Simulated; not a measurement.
## Molecular dynamics, with input and output: CH₆ClSn (part 1 of 3)

- system: CH₆ClSn, multiplicity 2
- method: UKS r2SCAN-D4/def2-SVP

It belongs to a series of runs on one base structure; here: dynamics from the highest image of the converged band. Figures and captions count atoms from 1; the log counts them from 0 in places.

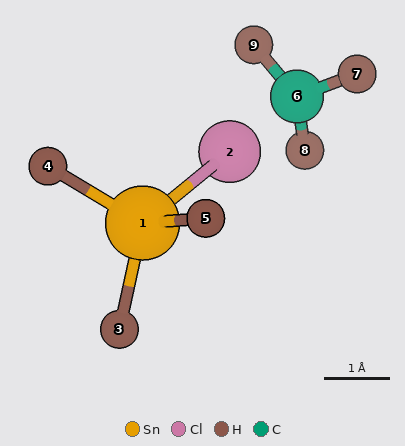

*The input geometry (ball-and-stick view, seen at a tilt; atoms are numbered from 1 in the order of the input). Sticks mark near contacts.*

**Summary**

- outcome: finished
- mean temperature over the second half: 417 K
- trajectory: 200 steps, 100 fs
- ensemble: nve
- temperature in the input: 100.0 K
- time step: 0.5 fs
- potential energy (last step): −19483.0322 eV
- mean-field energy (last step): −19482.9987 eV
- ⟨S²⟩ (last step): 0.756
- largest force (length of the vector) (last step): 2.860 eV/Å
- hardware: 4 threads of Arm Neoverse V1, 24 GiB of memory available, shared host
- wall time: 8.8 min (CPU time 34 min)
- peak memory: 0.21 GiB

**Remarks**

So short a trajectory is not equilibrated.

**Input**
```yaml
crystal:
  periodic: [false, false, false]
  atoms:
    - { symbol: Sn, position_ang: [0.000347, -2.3e-05, 0.02652] }
    - { symbol: Cl, position_ang: [0.000122, 2.0e-06, 2.705615] }
    - { symbol: H, position_ang: [1.626831, -0.000198, -0.532765] }
    - { symbol: H, position_ang: [-0.812652, 1.40857, -0.533095] }
    - { symbol: H, position_ang: [-0.812943, -1.408462, -0.533059] }
    - { symbol: C, position_ang: [5.3e-05, 2.0e-06, 4.774838] }
    - { symbol: H, position_ang: [-0.574066, -0.894641, 5.028401] }
    - { symbol: H, position_ang: [1.061885, -0.049876, 5.028446] }
    - { symbol: H, position_ang: [-0.487675, 0.944525, 5.028399] }
magnetization:
  spin_polarized: true
  initial_magnetization: 1
basis:
  gaussian: { orbitals: def2-SVP }
hamiltonian:
  xc: r2scan
  dispersion: d4
md:
  timestep: 0.5
  n_steps: 200
  ensemble: nve
  temperature: 100.0
  initial_velocities: maxwell_boltzmann
  seed: 8775
```

Launched with:
```bash
dft run input.yaml --threads 4 --pin off --max-ram 5120MiB --backend cpu --events-out ev --progress --plain --runs-dir out
```

**Output**
```
Engine: dft, aarch64-unknown-linux-gnu
Functional definition: r2SCAN
  parameter k0 = 0.174
  parameter k1 = 0.065
  parameter a1 = 4.9479
  exchange = r2scan_x(k0 = k0, k1 = k1, a1 = a1)
  correlation = r2scan_c
992 factors; their error is unknown
mean field evaluation 1: about -19477.3066 eV, gradient 3.1e1 eV
mean field evaluation 2: about -19467.2644 eV, gradient 4.7e1 eV
mean field evaluation 4: about -19482.5984 eV, gradient 2.6e0 eV
mean field evaluation 8: about -19482.6475 eV, gradient 1.1e-1 eV
mean field evaluation 16: about -19482.6202 eV, gradient 1.6e-4 eV
mean field -19482.62020097 eV, -715.9730865912 hartree, gradient 4.1e-5 eV, S^2 0.764026; 0 other end points of the search recorded, 0 dependent functions left out
the calculation of the forces begins
reference -19482.62021629 eV, -715.9730871545 hartree; 26, 25 occupied and 62, 63 virtual orbitals, 992 factors
md step     0: t =     0.00 fs  T =   100.0 K  F+E_penalty+E_count = -19482.65549658 eV  E_kin = 0.090482 eV  conserved = -19482.56501458 eV  (31 SCF iters)
these checks for a lower state are left out or cut short: starts, cluster_reference, orbital_swaps, neighbouring_geometries, increment
992 factors; their error is unknown
mean field -19482.61712034 eV, -715.9729733802 hartree, gradient 2.0e-5 eV, S^2 0.764057; 0 other end points of the search recorded, 0 dependent functions left out
the calculation of the forces begins
reference -19482.61713567 eV, -715.9729739435 hartree; 26, 25 occupied and 62, 63 virtual orbitals, 992 factors
md step     1: t =     0.50 fs  T =    96.7 K  F+E_penalty+E_count = -19482.65241644 eV  E_kin = 0.087452 eV  conserved = -19482.56496406 eV  (34 SCF iters)
[... from here on the SCF iterations and repeated set-up lines of each step are left out, up to the last step ...]
md step     2: t =     1.00 fs  T =    87.7 K  F+E_penalty+E_count = -19482.64412143 eV  E_kin = 0.079326 eV  conserved = -19482.56479530 eV  (34 SCF iters)
md step     3: t =     1.50 fs  T =    76.0 K  F+E_penalty+E_count = -19482.63329990 eV  E_kin = 0.068734 eV  conserved = -19482.56456625 eV  (34 SCF iters)
md step     4: t =     2.00 fs  T =    65.4 K  F+E_penalty+E_count = -19482.62354572 eV  E_kin = 0.059178 eV  conserved = -19482.56436809 eV  (35 SCF iters)
md step     5: t =     2.50 fs  T =    59.3 K  F+E_penalty+E_count = -19482.61794638 eV  E_kin = 0.053662 eV  conserved = -19482.56428462 eV  (29 SCF iters)
md step     6: t =     3.00 fs  T =    59.1 K  F+E_penalty+E_count = -19482.61780200 eV  E_kin = 0.053454 eV  conserved = -19482.56434810 eV  (29 SCF iters)
md step     7: t =     3.50 fs  T =    63.7 K  F+E_penalty+E_count = -19482.62213435 eV  E_kin = 0.057612 eV  conserved = -19482.56452187 eV  (29 SCF iters)
md step     8: t =     4.00 fs  T =    70.2 K  F+E_penalty+E_count = -19482.62823934 eV  E_kin = 0.063516 eV  conserved = -19482.56472359 eV  (28 SCF iters)
md step     9: t =     4.50 fs  T =    75.2 K  F+E_penalty+E_count = -19482.63294418 eV  E_kin = 0.068074 eV  conserved = -19482.56486986 eV  (29 SCF iters)
md step    10: t =     5.00 fs  T =    76.3 K  F+E_penalty+E_count = -19482.63390536 eV  E_kin = 0.068994 eV  conserved = -19482.56491123 eV  (35 SCF iters)
md step    11: t =     5.50 fs  T =    72.5 K  F+E_penalty+E_count = -19482.63040322 eV  E_kin = 0.065560 eV  conserved = -19482.56484316 eV  (35 SCF iters)
md step    12: t =     6.00 fs  T =    64.9 K  F+E_penalty+E_count = -19482.62344358 eV  E_kin = 0.058746 eV  conserved = -19482.56469740 eV  (35 SCF iters)
md step    13: t =     6.50 fs  T =    56.1 K  F+E_penalty+E_count = -19482.61527477 eV  E_kin = 0.050748 eV  conserved = -19482.56452679 eV  (36 SCF iters)
md step    14: t =     7.00 fs  T =    48.8 K  F+E_penalty+E_count = -19482.60855630 eV  E_kin = 0.044167 eV  conserved = -19482.56438909 eV  (29 SCF iters)
md step    15: t =     7.50 fs  T =    45.4 K  F+E_penalty+E_count = -19482.60544230 eV  E_kin = 0.041111 eV  conserved = -19482.56433109 eV  (36 SCF iters)
md step    16: t =     8.00 fs  T =    46.9 K  F+E_penalty+E_count = -19482.60683986 eV  E_kin = 0.042465 eV  conserved = -19482.56437453 eV  (36 SCF iters)
md step    17: t =     8.50 fs  T =    52.6 K  F+E_penalty+E_count = -19482.61206662 eV  E_kin = 0.047558 eV  conserved = -19482.56450832 eV  (36 SCF iters)
md step    18: t =     9.00 fs  T =    60.1 K  F+E_penalty+E_count = -19482.61902893 eV  E_kin = 0.054338 eV  conserved = -19482.56469075 eV  (32 SCF iters)
md step    19: t =     9.50 fs  T =    66.3 K  F+E_penalty+E_count = -19482.62488238 eV  E_kin = 0.060021 eV  conserved = -19482.56486169 eV  (35 SCF iters)
md step    20: t =    10.00 fs  T =    68.5 K  F+E_penalty+E_count = -19482.62698324 eV  E_kin = 0.062023 eV  conserved = -19482.56496010 eV  (35 SCF iters)
md step    21: t =    10.50 fs  T =    65.1 K  F+E_penalty+E_count = -19482.62384839 eV  E_kin = 0.058905 eV  conserved = -19482.56494318 eV  (35 SCF iters)
md step    22: t =    11.00 fs  T =    56.4 K  F+E_penalty+E_count = -19482.61581321 eV  E_kin = 0.051009 eV  conserved = -19482.56480471 eV  (35 SCF iters)
md step    23: t =    11.50 fs  T =    44.8 K  F+E_penalty+E_count = -19482.60510293 eV  E_kin = 0.040517 eV  conserved = -19482.56458618 eV  (37 SCF iters)
md step    24: t =    12.00 fs  T =    34.0 K  F+E_penalty+E_count = -19482.59516064 eV  E_kin = 0.030791 eV  conserved = -19482.56436991 eV  (28 SCF iters)
md step    25: t =    12.50 fs  T =    27.8 K  F+E_penalty+E_count = -19482.58936170 eV  E_kin = 0.025115 eV  conserved = -19482.56424695 eV  (29 SCF iters)
md step    26: t =    13.00 fs  T =    28.0 K  F+E_penalty+E_count = -19482.58961734 eV  E_kin = 0.025346 eV  conserved = -19482.56427102 eV  (27 SCF iters)
md step    27: t =    13.50 fs  T =    34.4 K  F+E_penalty+E_count = -19482.59555718 eV  E_kin = 0.031129 eV  conserved = -19482.56442845 eV  (29 SCF iters)
md step    28: t =    14.00 fs  T =    44.3 K  F+E_penalty+E_count = -19482.60473457 eV  E_kin = 0.040088 eV  conserved = -19482.56464698 eV  (29 SCF iters)
md step    29: t =    14.50 fs  T =    54.0 K  F+E_penalty+E_count = -19482.61372624 eV  E_kin = 0.048890 eV  conserved = -19482.56483623 eV  (29 SCF iters)
md step    30: t =    15.00 fs  T =    60.3 K  F+E_penalty+E_count = -19482.61952722 eV  E_kin = 0.054597 eV  conserved = -19482.56492996 eV  (36 SCF iters)
md step    31: t =    15.50 fs  T =    61.6 K  F+E_penalty+E_count = -19482.62059905 eV  E_kin = 0.055692 eV  conserved = -19482.56490659 eV  (35 SCF iters)
md step    32: t =    16.00 fs  T =    58.0 K  F+E_penalty+E_count = -19482.61723669 eV  E_kin = 0.052450 eV  conserved = -19482.56478655 eV  (35 SCF iters)
md step    33: t =    16.50 fs  T =    51.6 K  F+E_penalty+E_count = -19482.61127053 eV  E_kin = 0.046653 eV  conserved = -19482.56461792 eV  (35 SCF iters)
md step    34: t =    17.00 fs  T =    45.2 K  F+E_penalty+E_count = -19482.60531735 eV  E_kin = 0.040858 eV  conserved = -19482.56445929 eV  (37 SCF iters)
md step    35: t =    17.50 fs  T =    41.4 K  F+E_penalty+E_count = -19482.60185367 eV  E_kin = 0.037491 eV  conserved = -19482.56436314 eV  (36 SCF iters)
md step    36: t =    18.00 fs  T =    42.0 K  F+E_penalty+E_count = -19482.60238376 eV  E_kin = 0.038023 eV  conserved = -19482.56436087 eV  (37 SCF iters)
md step    37: t =    18.50 fs  T =    47.0 K  F+E_penalty+E_count = -19482.60694273 eV  E_kin = 0.042489 eV  conserved = -19482.56445324 eV  (36 SCF iters)
md step    38: t =    19.00 fs  T =    54.7 K  F+E_penalty+E_count = -19482.61408492 eV  E_kin = 0.049475 eV  conserved = -19482.56461009 eV  (33 SCF iters)
md step    39: t =    19.50 fs  T =    62.5 K  F+E_penalty+E_count = -19482.62136226 eV  E_kin = 0.056583 eV  conserved = -19482.56477958 eV  (34 SCF iters)
md step    40: t =    20.00 fs  T =    67.7 K  F+E_penalty+E_count = -19482.62614700 eV  E_kin = 0.061244 eV  conserved = -19482.56490309 eV  (34 SCF iters)
md step    41: t =    20.50 fs  T =    68.1 K  F+E_penalty+E_count = -19482.62655871 eV  E_kin = 0.061627 eV  conserved = -19482.56493194 eV  (34 SCF iters)
md step    42: t =    21.00 fs  T =    63.4 K  F+E_penalty+E_count = -19482.62222083 eV  E_kin = 0.057376 eV  conserved = -19482.56484497 eV  (34 SCF iters)
md step    43: t =    21.50 fs  T =    55.2 K  F+E_penalty+E_count = -19482.61457104 eV  E_kin = 0.049908 eV  conserved = -19482.56466257 eV  (30 SCF iters)
md step    44: t =    22.00 fs  T =    46.5 K  F+E_penalty+E_count = -19482.60651203 eV  E_kin = 0.042062 eV  conserved = -19482.56444969 eV  (29 SCF iters)
md step    45: t =    22.50 fs  T =    41.0 K  F+E_penalty+E_count = -19482.60138197 eV  E_kin = 0.037086 eV  conserved = -19482.56429602 eV  (30 SCF iters)
md step    46: t =    23.00 fs  T =    41.2 K  F+E_penalty+E_count = -19482.60156930 eV  E_kin = 0.037295 eV  conserved = -19482.56427420 eV  (30 SCF iters)
md step    47: t =    23.50 fs  T =    47.5 K  F+E_penalty+E_count = -19482.60740732 eV  E_kin = 0.043008 eV  conserved = -19482.56439905 eV  (30 SCF iters)
md step    48: t =    24.00 fs  T =    57.8 K  F+E_penalty+E_count = -19482.61695296 eV  E_kin = 0.052335 eV  conserved = -19482.56461746 eV  (30 SCF iters)
md step    49: t =    24.50 fs  T =    68.5 K  F+E_penalty+E_count = -19482.62679471 eV  E_kin = 0.061957 eV  conserved = -19482.56483796 eV  (35 SCF iters)
md step    50: t =    25.00 fs  T =    75.7 K  F+E_penalty+E_count = -19482.63345664 eV  E_kin = 0.068480 eV  conserved = -19482.56497691 eV  (35 SCF iters)
md step    51: t =    25.50 fs  T =    77.0 K  F+E_penalty+E_count = -19482.63470555 eV  E_kin = 0.069714 eV  conserved = -19482.56499140 eV  (36 SCF iters)
md step    52: t =    26.00 fs  T =    72.2 K  F+E_penalty+E_count = -19482.63024521 eV  E_kin = 0.065358 eV  conserved = -19482.56488701 eV  (35 SCF iters)
md step    53: t =    26.50 fs  T =    62.9 K  F+E_penalty+E_count = -19482.62165347 eV  E_kin = 0.056946 eV  conserved = -19482.56470738 eV  (35 SCF iters)
md step    54: t =    27.00 fs  T =    52.2 K  F+E_penalty+E_count = -19482.61171077 eV  E_kin = 0.047195 eV  conserved = -19482.56451567 eV  (36 SCF iters)
md step    55: t =    27.50 fs  T =    43.1 K  F+E_penalty+E_count = -19482.60340784 eV  E_kin = 0.039033 eV  conserved = -19482.56437451 eV  (37 SCF iters)
md step    56: t =    28.00 fs  T =    38.3 K  F+E_penalty+E_count = -19482.59895639 eV  E_kin = 0.034629 eV  conserved = -19482.56432713 eV  (38 SCF iters)
md step    57: t =    28.50 fs  T =    38.4 K  F+E_penalty+E_count = -19482.59910426 eV  E_kin = 0.034720 eV  conserved = -19482.56438442 eV  (30 SCF iters)
md step    58: t =    29.00 fs  T =    42.5 K  F+E_penalty+E_count = -19482.60296027 eV  E_kin = 0.038438 eV  conserved = -19482.56452265 eV  (32 SCF iters)
md step    59: t =    29.50 fs  T =    48.3 K  F+E_penalty+E_count = -19482.60836649 eV  E_kin = 0.043674 eV  conserved = -19482.56469241 eV  (30 SCF iters)
md step    60: t =    30.00 fs  T =    52.9 K  F+E_penalty+E_count = -19482.61267891 eV  E_kin = 0.047845 eV  conserved = -19482.56483436 eV  (30 SCF iters)
md step    61: t =    30.50 fs  T =    53.9 K  F+E_penalty+E_count = -19482.61370767 eV  E_kin = 0.048812 eV  conserved = -19482.56489617 eV  (37 SCF iters)
md step    62: t =    31.00 fs  T =    50.5 K  F+E_penalty+E_count = -19482.61054066 eV  E_kin = 0.045692 eV  conserved = -19482.56484844 eV  (37 SCF iters)
md step    63: t =    31.50 fs  T =    43.4 K  F+E_penalty+E_count = -19482.60398936 eV  E_kin = 0.039290 eV  conserved = -19482.56469914 eV  (30 SCF iters)
md step    64: t =    32.00 fs  T =    35.3 K  F+E_penalty+E_count = -19482.59643818 eV  E_kin = 0.031938 eV  conserved = -19482.56449972 eV  (30 SCF iters)
md step    65: t =    32.50 fs  T =    29.5 K  F+E_penalty+E_count = -19482.59101911 eV  E_kin = 0.026686 eV  conserved = -19482.56433310 eV  (29 SCF iters)
md step    66: t =    33.00 fs  T =    28.8 K  F+E_penalty+E_count = -19482.59032237 eV  E_kin = 0.026044 eV  conserved = -19482.56427839 eV  (29 SCF iters)
md step    67: t =    33.50 fs  T =    34.1 K  F+E_penalty+E_count = -19482.59518833 eV  E_kin = 0.030820 eV  conserved = -19482.56436791 eV  (29 SCF iters)
md step    68: t =    34.00 fs  T =    43.8 K  F+E_penalty+E_count = -19482.60422140 eV  E_kin = 0.039655 eV  conserved = -19482.56456630 eV  (36 SCF iters)
md step    69: t =    34.50 fs  T =    54.8 K  F+E_penalty+E_count = -19482.61433067 eV  E_kin = 0.049542 eV  conserved = -19482.56478896 eV  (35 SCF iters)
md step    70: t =    35.00 fs  T =    63.1 K  F+E_penalty+E_count = -19482.62202529 eV  E_kin = 0.057079 eV  conserved = -19482.56494605 eV  (35 SCF iters)
md step    71: t =    35.50 fs  T =    66.1 K  F+E_penalty+E_count = -19482.62480717 eV  E_kin = 0.059825 eV  conserved = -19482.56498198 eV  (35 SCF iters)
md step    72: t =    36.00 fs  T =    63.2 K  F+E_penalty+E_count = -19482.62205381 eV  E_kin = 0.057162 eV  conserved = -19482.56489138 eV  (35 SCF iters)
md step    73: t =    36.50 fs  T =    55.7 K  F+E_penalty+E_count = -19482.61512671 eV  E_kin = 0.050414 eV  conserved = -19482.56471276 eV  (35 SCF iters)
md step    74: t =    37.00 fs  T =    46.7 K  F+E_penalty+E_count = -19482.60678464 eV  E_kin = 0.042274 eV  conserved = -19482.56451018 eV  (37 SCF iters)
md step    75: t =    37.50 fs  T =    39.6 K  F+E_penalty+E_count = -19482.60018306 eV  E_kin = 0.035832 eV  conserved = -19482.56435084 eV  (30 SCF iters)
md step    76: t =    38.00 fs  T =    37.1 K  F+E_penalty+E_count = -19482.59781541 eV  E_kin = 0.033531 eV  conserved = -19482.56428402 eV  (30 SCF iters)
md step    77: t =    38.50 fs  T =    40.2 K  F+E_penalty+E_count = -19482.60073462 eV  E_kin = 0.036409 eV  conserved = -19482.56432597 eV  (30 SCF iters)
md step    78: t =    39.00 fs  T =    48.4 K  F+E_penalty+E_count = -19482.60829022 eV  E_kin = 0.043833 eV  conserved = -19482.56445702 eV  (33 SCF iters)
md step    79: t =    39.50 fs  T =    59.5 K  F+E_penalty+E_count = -19482.61843171 eV  E_kin = 0.053801 eV  conserved = -19482.56463082 eV  (30 SCF iters)
md step    80: t =    40.00 fs  T =    70.3 K  F+E_penalty+E_count = -19482.62843903 eV  E_kin = 0.063649 eV  conserved = -19482.56479005 eV  (30 SCF iters)
md step    81: t =    40.50 fs  T =    78.4 K  F+E_penalty+E_count = -19482.63583218 eV  E_kin = 0.070950 eV  conserved = -19482.56488241 eV  (35 SCF iters)
md step    82: t =    41.00 fs  T =    82.1 K  F+E_penalty+E_count = -19482.63919985 eV  E_kin = 0.074325 eV  conserved = -19482.56487449 eV  (35 SCF iters)
md step    83: t =    41.50 fs  T =    81.7 K  F+E_penalty+E_count = -19482.63871946 eV  E_kin = 0.073956 eV  conserved = -19482.56476373 eV  (35 SCF iters)
md step    84: t =    42.00 fs  T =    79.1 K  F+E_penalty+E_count = -19482.63617700 eV  E_kin = 0.071591 eV  conserved = -19482.56458605 eV  (35 SCF iters)
md step    85: t =    42.50 fs  T =    77.3 K  F+E_penalty+E_count = -19482.63437670 eV  E_kin = 0.069965 eV  conserved = -19482.56441196 eV  (35 SCF iters)
md step    86: t =    43.00 fs  T =    79.3 K  F+E_penalty+E_count = -19482.63603418 eV  E_kin = 0.071713 eV  conserved = -19482.56432073 eV  (35 SCF iters)
```
